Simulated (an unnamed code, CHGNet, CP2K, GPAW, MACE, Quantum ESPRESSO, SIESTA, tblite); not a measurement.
## SIESTA on wurtzite SiC, size series (72 atoms): settings against a plane-wave reference

Wanted: SIESTA inputs and outputs for wurtzite SiC, size series (72 atoms), checked against a plane-wave reference.

Calculated with SIESTA 5.4.2; the method is named at each step.

**1. The structure**

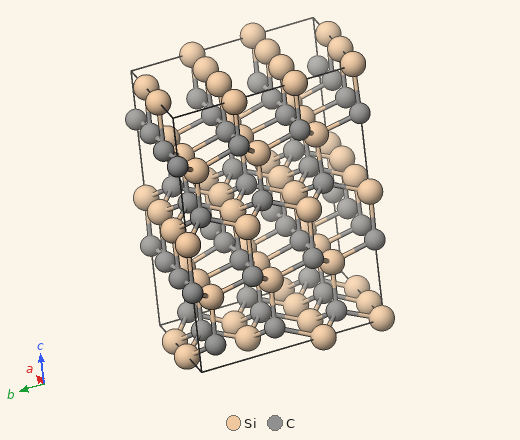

The cell as given, from a free direction (silicon light orange, carbon grey). Bonds to atoms that aren't drawn are left out. Some periodic images of atoms are drawn too.

The cell holds 72 atoms: 36 Si and 36 C. Cell: a = 9.228 Å, b = 9.228 Å, c = 10.096 Å, α = 90.0°, β = 90.0°, γ = 120.0°. It derives from SiC (wurtzite), repeated 3×3×2. Wurtzite SiC (a = 3.076 Å, c = 5.048 Å), 3 x 3 x 2 conventional cells; ideal positions. Then every atom was moved at random, 0.03 Å r.m.s. a Cartesian component.

The yardstick, on the same geometry:

| Item | Value |
| --- | --- |
| method | Kohn-Sham DFT, PBE, SSSP efficiency 1.3.0 pseudopotentials, plane waves (Quantum ESPRESSO 7.5); sssp-pbe-1.3.0-efficiency, cutoffs 45/360 Ry, Γ point |
| r.m.s. force component | 0.9835 eV/Å |
| longest force | 4.47 eV/Å |
| pressure | 5.384 GPa |
| gap (highest filled to lowest empty level) | 1.994 eV |
| time | 89 s on 2 MPI ranks of Arm Neoverse V1, shared host |
| CPU time | 3 min |

**2. PBE, DZP, shift 0.01 Ry, mesh 300 Ry**

Method: Kohn-Sham DFT, PBE, PseudoDojo 0.4.1 norm-conserving pseudopotentials (converted to PSML), numerical atomic orbitals (DZP), diagonalisation.

The .psml files are PseudoDojo norm-conserving potentials that we converted to this format, checked against plane waves on the same files for H, C, O, Si, Ge and Ca alone.

File input.fdf:

```
SystemLabel cell
NumberOfAtoms 72
NumberOfSpecies 2
%block ChemicalSpeciesLabel
  1 14 Si
  2 6 C
%endblock ChemicalSpeciesLabel
LatticeConstant 1.0 Ang
%block LatticeVectors
  9.22800 0.00000 0.00000
  -4.61400 7.99168 0.00000
  0.00000 0.00000 10.09600
%endblock LatticeVectors
PAO.BasisSize DZP
PAO.EnergyShift 0.01 Ry
XC.Functional GGA
XC.Authors PBE
MeshCutoff 300 Ry
%block kgrid_Monkhorst_Pack
  1 0 0 0.0
  0 1 0 0.0
  0 0 1 0.0
%endblock kgrid_Monkhorst_Pack
SolutionMethod diagon
OccupationFunction FD
ElectronicTemperature 580 K
SCF.Mixer.Method Pulay
SCF.Mixer.Weight 0.15
SCF.Mixer.History 8
SCF.Mix Hamiltonian
MaxSCFIterations 300
SCF.DM.Tolerance 1e-04
SCF.H.Tolerance 1.0e-3 eV
WriteForces T
Write.HirshfeldPop T
Write.VoronoiPop T
Write.DM F
Write.H F
XML.Write F
AtomicCoordinatesFormat Fractional
%block AtomicCoordinatesAndAtomicSpecies
  0.00790 0.00894 0.00317 1
  0.10932 0.22534 0.05961 2
  0.10937 0.21982 0.24977 1
  0.00141 1.00000 0.31162 2
  0.99777 0.99682 0.50083 1
  0.10631 0.21872 0.56114 2
  0.11349 0.22816 0.75296 1
  0.00243 0.00328 0.80947 2
  0.99643 0.33193 0.99889 1
  0.11287 0.56274 0.06335 2
  0.11583 0.55566 0.24901 1
  0.99775 0.33948 0.31070 2
  0.00352 0.33141 0.49943 1
  0.11087 0.55236 0.56191 2
  0.10364 0.55059 0.74867 1
  0.00101 0.33240 0.81313 2
  0.99942 0.66467 0.99322 1
  0.11065 0.88879 0.06515 2
  0.11112 0.88343 0.25179 1
  0.00455 0.67058 0.30774 2
  0.99969 0.66961 0.50264 1
  0.11669 0.89003 0.56490 2
  0.10809 0.88768 0.74922 1
  0.99983 0.66594 0.82131 2
  0.33049 0.00474 0.00204 1
  0.44517 0.21725 0.06476 2
  0.44879 0.21980 0.24700 1
  0.33248 0.99799 0.30666 2
  0.33540 0.00166 0.49664 1
  0.44689 0.21751 0.56130 2
  0.45062 0.22424 0.75291 1
  0.33359 0.00409 0.80994 2
  0.33229 0.32847 0.99778 1
  0.44707 0.56336 0.06230 2
  0.44330 0.55451 0.24884 1
  0.33031 0.33255 0.31613 2
  0.32906 0.33400 0.50340 1
  0.44843 0.56207 0.56509 2
  0.45122 0.56306 0.74896 1
  0.32953 0.33402 0.81133 2
  0.33534 0.66942 0.00245 1
  0.44472 0.88942 0.05931 2
  0.43856 0.88482 0.25164 1
  0.32825 0.66315 0.31086 2
  0.33316 0.67156 0.50245 1
  0.44380 0.88254 0.56105 2
  0.44351 0.88864 0.74464 1
  0.32633 0.66088 0.81515 2
  0.66170 0.99524 0.99724 1
  0.78118 0.22085 0.06364 2
  0.77726 0.22222 0.25148 1
  0.66202 0.99782 0.31130 2
  0.66543 0.99617 0.50617 1
  0.78295 0.22527 0.56432 2
  0.77932 0.22021 0.74985 1
  0.66162 0.00091 0.81734 2
[... 12 atom lines left out ...]
  0.66253 0.66156 0.50334 1
  0.78492 0.89085 0.56274 2
  0.77986 0.89139 0.75268 1
  0.66585 0.66323 0.81700 2
%endblock AtomicCoordinatesAndAtomicSpecies
```

Command:

```bash
> OMP_NUM_THREADS=1 mpirun -np 2 siesta < input.fdf > output.txt
```

What it wrote:

```text
Version         : 5.4.2
reinit: System Name:
reinit: System Label: cell
initatom: Reading input for the pseudopotentials and atomic orbitals ----------
Species number:   1 Atomic number:   14 Label: Si
Species number:   2 Atomic number:    6 Label: C
Ground state valence configuration (from tables):   3s02  3p02  3d00  4f00
Ground state valence configuration (from tables):   2s02  2p02  3d00  4f00
---- Processing specs for species: Si
GGA--PBE XC_GGA_X_PBE--XC_GGA_C_PBE pb
---- Processing specs for species: C
GGA--PBE XC_GGA_X_PBE--XC_GGA_C_PBE pb
Si pseudopotential only contains V_ls up to l=2 -- lmxkb reset.
C pseudopotential only contains V_ls up to l=1 -- lmxkb reset.
Using PAO.SplitTailNorm
%block ChemicalSpeciesLabel
    1   14 Si                      # Species index, atomic number, species label
    2    6 C                       # Species index, atomic number, species label
%endblock ChemicalSpeciesLabel
%block PAO.Basis                 # Define Basis set
Si                    2                    # Species label, number of l-shells
 n=3   0   2                         # n, l, Nzeta
   5.392      3.847
   1.000      1.000
 n=3   1   2 P   1                   # n, l, Nzeta, Polarization, NzetaPol
   6.844      4.952
   1.000      1.000
C                     2                    # Species label, number of l-shells
 n=2   0   2                         # n, l, Nzeta
   4.484      3.048
   1.000      1.000
 n=2   1   2 P   1                   # n, l, Nzeta, Polarization, NzetaPol
   5.436      3.692
   1.000      1.000
%endblock PAO.Basis
coor:   Atomic-coordinates input format  =     Fractional
siesta: System type = bulk
initatomlists: Number of atoms, orbitals, and projectors:     72   936   936
siesta: ******************** Simulation parameters ****************************
Total number of electrons:   288.000000
Total ionic charge:   288.000000
 Kpoints in:            1 . Kpoints trimmed:            1
siesta: k-grid: Number of k-points = 1
siesta: k-points from Monkhorst-Pack grid
siesta: k-cutoff (effective) =     4.614 Ang
siesta: k-point supercell and displacements
siesta: k-grid:     1     0     0      0.000
siesta: k-grid:     0     1     0      0.000
siesta: k-grid:     0     0     1      0.000
                     ====================================
                        Single-point calculation
                     ====================================
outcell: Unit cell vectors (Ang):
        9.228000    0.000000    0.000000
       -4.614000    7.991680    0.000000
        0.000000    0.000000   10.096000
outcell: Cell vector modules (Ang)   :    9.228000    9.227998   10.096000
outcell: Cell angles (23,13,12) (deg):     90.0000     90.0000    120.0000
outcell: Cell volume (Ang**3)        :    744.5520
Gamma-point calculation with multiply-connected orbital pairs
Gamma-point calculation with multiply-connected orbital pairs
Folding of H and S implicitly performed
Folding of H and S implicitly performed
new_DM -- step:     1
Initializing Density Matrix...
Attempting to read DM from file... Failed...
DM filled with atomic data:
InitMesh: MESH = 90 x 90 x 108 = 874800
InitMesh: Mesh cutoff (required, used) =   300.000   316.265 Ry
stepf: Fermi-Dirac step function
        iscf     Eharris(eV)        E_KS(eV)     FreeEng(eV)     dDmax    Ef(eV) dHmax(eV)
   scf:    1    -9683.329578    -9974.824077    -9974.824077  1.833253 -4.878825  7.345671
   scf:    2   -10039.720293   -10009.434851   -10009.434851  0.062102 -5.214979  4.211360
   scf:    3   -10047.190716   -10034.092995   -10034.092995  0.102249 -4.708623  1.057312
   scf:    4   -10034.519985   -10034.485412   -10034.485413  0.018586 -4.632742  0.369726
   scf:    5   -10034.419272   -10034.485193   -10034.485193  0.003200 -4.627689  0.381116
   scf:    6   -10034.530421   -10034.517378   -10034.517378  0.003494 -4.621052  0.071364
[...]
scf:   10   -10034.525498   -10034.525483   -10034.525483  0.000096 -4.608909  0.001398
   scf:   11   -10034.525489   -10034.525486   -10034.525486  0.000110 -4.608955  0.000407
   scf:   12   -10034.525486   -10034.525486   -10034.525486  0.000024 -4.608963  0.000276
SCF Convergence by DM+H criterion
max |DM_out - DM_in|         :     0.0000241164
max |H_out - H_in|      (eV) :     0.0002764757
SCF cycle converged after 12 iterations
Using DM_out to compute the final energy and forces
siesta: E_KS(eV) =           -10034.5255
siesta: E_KS - E_eggbox =    -10034.5255
siesta: Atomic forces (eV/Ang):
     1   -0.666001   -2.090179   -0.409053
     2    0.882097    0.326311    0.602836
     3   -0.355437    0.650675    0.370295
     4   -0.162630   -0.324952   -0.085544
     5    0.995011    0.530073   -0.490990
     6    0.887513    0.355124    0.591245
[...]
70   -1.526498   -1.109268    0.695221
    71   -0.205395   -0.247501    0.115559
    72    0.173874    1.113631   -1.697507
----------------------------------------
   Tot   -0.000733    0.002155   -0.004993
----------------------------------------
   Max    4.648680
   Res    1.023562    sqrt( Sum f_i^2 / 3N )
----------------------------------------
   Max    4.648680    constrained
Stress tensor Voigt[x,y,z,yz,xz,xy] (kbar):      -77.66      -79.55      -67.16        2.77        1.20       -9.80
(Free)E + p*V (eV/cell)    -9999.7700
Target enthalpy (eV/cell)   -10034.5255
siesta: Program's energy decomposition (eV):
siesta: Ebs     =     -3383.737383
siesta: Eions   =     17139.289419
siesta: Ena     =      4831.537586
siesta: Ekin    =      5773.149254
siesta: Enl     =       307.677478
siesta: DEna    =      -134.870232
siesta: DUscf   =        37.762746
siesta: Ex      =     -3330.112700
siesta: Ec      =      -380.380199
siesta: Exc     =     -3710.492899
siesta: Eharris =    -10034.525486
siesta: Etot    =    -10034.525486
siesta: FreeEng =    -10034.525486
siesta: Final energy (eV):
siesta:  Band Struct. =   -3383.737383
siesta:       Kinetic =    5773.149254
siesta:       Hartree =    1184.102951
siesta:         Exch. =   -3330.112700
siesta:         Corr. =    -380.380199
siesta:   Exch.-corr. =   -3710.492899
siesta:  Ion-electron =   -7514.409583
siesta:       Ion-ion =   -5766.875209
siesta:         Total =  -10034.525486
siesta:         Fermi =      -4.608963
siesta: Stress tensor (static) (eV/Ang**3):
siesta:    -0.048470   -0.006119    0.000750
siesta:    -0.006119   -0.049649    0.001729
siesta:     0.000750    0.001729   -0.041920
siesta: Cell volume =        744.551964 Ang**3
siesta: Pressure (static):
siesta:                Solid            Molecule  Units
siesta:           0.00050841          0.00003211  Ry/Bohr**3
siesta:           0.04667970          0.00294831  eV/Ang**3
siesta:          74.78911989          4.72371218  kBar
    Orbital volume contribution        =          40.902524 eV
    (Free)E + p_basis*V_orbitals       =       -9993.622962 eV
    (Free)Eharris+ p_basis*V_orbitals  =       -9993.622962 eV
Hirshfeld Atomic Populations:
Atom #   charge [q] valence [e]  Species
     1     0.275545    3.724455  Si
     2    -0.272706    4.272706  C
     3     0.275350    3.724650  Si
     4    -0.275396    4.275396  C
     5     0.278586    3.721414  Si
     6    -0.274103    4.274103  C
     7     0.275049    3.724951  Si
     8    -0.274524    4.274524  C
     9     0.279718    3.720282  Si
    10    -0.275855    4.275855  C
    11     0.263412    3.736588  Si
    12    -0.274574    4.274574  C
[...]
--------------------
 Total    -0.000016
Voronoi Atomic Populations:
Atom #   charge [q] valence [e]  Species
[...]
67     0.376282    3.623718  Si
    68    -0.382885    4.382885  C
    69     0.386032    3.613968  Si
    70    -0.382357    4.382357  C
    71     0.378877    3.621123  Si
    72    -0.381258    4.381258  C
--------------------
 Total    -0.000015
```

Banners, paths, timers and routine set-up lines are dropped from the logs unmarked, and long logs keep their key lines alone; longer cuts are marked.

Compared with the plane-wave run:

```yaml
r_m_s_force_component: 1.024 eV/Å
r_m_s_difference_of_force_components: 51.31 meV/Å
longest_difference_of_force_vectors: 207.6 meV/Å
force_difference_over_r_m_s_force: 5.217 %
slope_of_forces_against_the_reference_s: 1.04
correlation_of_force_components: 0.9995
spacing_of_highest_filled_and_lowest_empty_level: 1.965 eV
gap_difference: -0.029 eV
pressure: 7.479 GPa
pressure_difference: 2.095 GPa
```

Length of the force difference by element (eV/Å):

| element | atoms | mean | most |
| --- | --- | --- | --- |
| C | 36 | 0.086 | 0.21 |
| Si | 36 | 0.075 | 0.15 |

Levels nearest the highest filled one (eV from it): -1.04, -1.00, -0.93, -0.92, -0.89, -0.82, -0.73, -0.72, -0.62, -0.18, -0.06, 0.00, 1.97, 1.99, 3.06, 3.07, 3.10, 3.12, 3.15, 3.16, 3.45, 3.50, 3.58, 3.58.

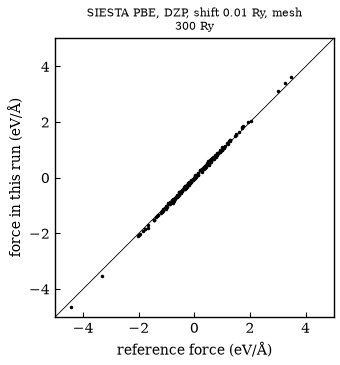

Force components against those of the reference; the line marks equality.

A closer look about C24, picked at random: 9 atoms, nearest first, numbered in the order of the input, with positions taken from that point.

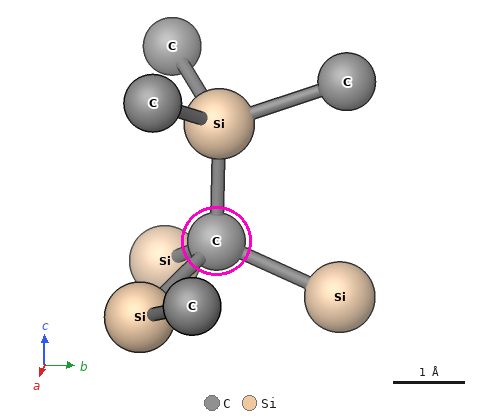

The atoms of the table, within 3.0 Å (arrows a, b, c point along x, y, z); some may hide others; the central atom is ringed.

| atom | x | y | z | distance (Å) | bonds | Hirshfeld charge (e) | Fx | Fy | Fz (eV/Å) |
| --- | --- | --- | --- | --- | --- | --- | --- | --- | --- |
| C24 | 0.00 | 0.00 | 0.00 | 0.00 | 4 | -0.28 | -0.52 | 0.02 | -4.65 |
| Si17 | 0.00 | -0.01 | 1.74 | 1.74 | 4 | 0.27 | 0.11 | 0.98 | 3.62 |
| Si15 | 1.49 | -0.92 | -0.73 | 1.90 | 4 | 0.27 | 0.91 | 0.79 | 0.75 |
| Si23 | -0.02 | 1.77 | -0.73 | 1.92 | 4 | 0.28 | 0.82 | 0.47 | 0.94 |
| Si63 | -1.55 | -0.87 | -0.80 | 1.95 | 4 | 0.28 | 0.54 | -0.27 | 3.11 |
| C58 | -1.51 | -0.85 | 2.39 | 2.95 | 4 | -0.27 | -1.18 | -1.51 | 0.47 |
| C10 | 1.52 | -0.82 | 2.44 | 2.99 | 4 | -0.28 | 0.53 | -1.35 | -0.62 |
| C48 | 3.04 | -0.04 | -0.06 | 3.04 | 4 | -0.28 | 0.54 | 1.00 | -1.12 |
| C18 | -0.01 | 1.78 | 2.46 | 3.04 | 4 | -0.28 | -0.14 | 0.31 | -0.92 |

Forces lie 5.2 % from the reference's.

**3. PBE, TZP, shift 0.01 Ry, mesh 300 Ry**

Method: Kohn-Sham DFT, PBE, PseudoDojo 0.4.1 norm-conserving pseudopotentials (converted to PSML), numerical atomic orbitals (TZP), diagonalisation.

input.fdf, as its differences from that of step 2:

```diff
@@ -13,3 +13,3 @@
 %endblock LatticeVectors
-PAO.BasisSize DZP
+PAO.BasisSize TZP
 PAO.EnergyShift 0.01 Ry
```

What it wrote:

```text
Version         : 5.4.2
reinit: System Name:
reinit: System Label: cell
initatom: Reading input for the pseudopotentials and atomic orbitals ----------
Species number:   1 Atomic number:   14 Label: Si
Species number:   2 Atomic number:    6 Label: C
Ground state valence configuration (from tables):   3s02  3p02  3d00  4f00
[... lines left out ...]
        iscf     Eharris(eV)        E_KS(eV)     FreeEng(eV)     dDmax    Ef(eV) dHmax(eV)
[... lines left out ...]
SCF Convergence by DM+H criterion
[... lines left out ...]
SCF cycle converged after 12 iterations
[... lines left out ...]
   Max    4.618682
[... lines left out ...]
   Max    4.618682    constrained
Stress tensor Voigt[x,y,z,yz,xz,xy] (kbar):      -77.73      -79.61      -68.80        2.87        1.20       -9.93
[... lines left out ...]
siesta: FreeEng =    -10038.667397
[... lines left out ...]
siesta:         Fermi =      -4.616866
[... lines left out ...]
siesta:           0.00051242          0.00003137  Ry/Bohr**3
siesta:           0.04704829          0.00288006  eV/Ang**3
siesta:          75.37966923          4.61436434  kBar
    Orbital volume contribution        =          51.245621 eV
    (Free)E + p_basis*V_orbitals       =       -9987.421776 eV
    (Free)Eharris+ p_basis*V_orbitals  =       -9987.421776 eV
Hirshfeld Atomic Populations:
Atom #   charge [q] valence [e]  Species
     1     0.276645    3.723355  Si
     2    -0.273607    4.273607  C
     3     0.276484    3.723516  Si
     4    -0.276504    4.276504  C
     5     0.279629    3.720371  Si
     6    -0.275046    4.275046  C
[...]
--------------------
 Total    -0.000020
Voronoi Atomic Populations:
Atom #   charge [q] valence [e]  Species
[...]
69     0.392218    3.607782  Si
    70    -0.388925    4.388925  C
    71     0.385286    3.614714  Si
    72    -0.387592    4.387592  C
--------------------
 Total    -0.000020
```

Hardware: 2 MPI ranks.

Numbers from this run, and their distance from the reference:

```
r.m.s. force component                           : 1.028 eV/Å
r.m.s. difference of force components            : 53.31 meV/Å
longest difference of force vectors              : 178.2 meV/Å
force difference over r.m.s. force               : 5.42 %
slope of forces against the reference's          : 1.044
correlation of force components                  : 0.9996
gap (highest filled to lowest empty level) : 1.996 eV
gap difference                                   : 0.0014 eV
pressure                                         : 7.538 GPa
pressure difference                              : 2.154 GPa
```

Against the first run (5.2 %), the force difference from the reference is 5.4 %, with 1224 basis functions against 936: size alone doesn't set the difference here.

The run ends at a pressure of 7.54 GPa, with forces up to 4.6 eV/Å.

(Part 1 of 2 ends here.)

[Also dropped from logs without a mark: logging warnings of Python, and SIESTA's first energy breakdown and zero terms.]

[Logs are printed without paths, hosts, clocks, repeated set-up lines and the standing remarks that a program may print on its own settings, such as how far it seeks lower states.]

[Hosts, paths, dates, database ids (printed as entryN), source tags and the programs' standing remarks are cut or masked in the printed files.]
